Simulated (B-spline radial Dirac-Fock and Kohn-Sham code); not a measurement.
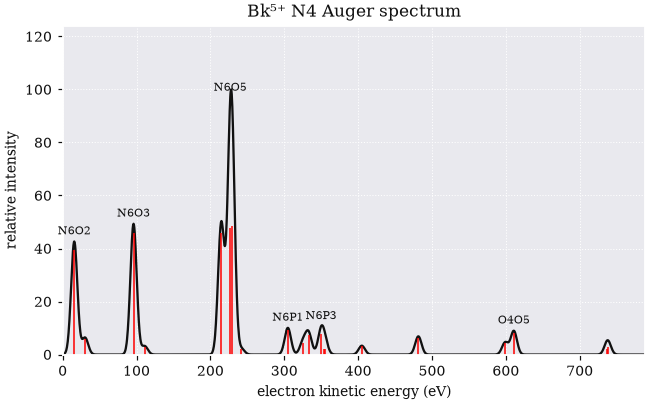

Auger and Coster–Kronig groups that fill an N4 (4d3/2) hole, broadened by 10 eV full width. Kinetic energies count from the vacuum level; very weak lines are left out. The figure is for Bk⁵⁺ in the configuration [Rn] 5f6. Computed with a B-spline radial atomic code: independent-particle Coulomb rates on relativistic LDA orbitals, configuration-average energies from Dirac–Fock. Widths ruled by Coster–Kronig decay come out up to twice the measured ones in this model.

How wide is the N4 level from this decay?

Answer. The non-radiative width is 5.94 eV.

Which group is strongest?

Answer. N4-N7O4 at 229.3 eV, 16 % of the non-radiative width.
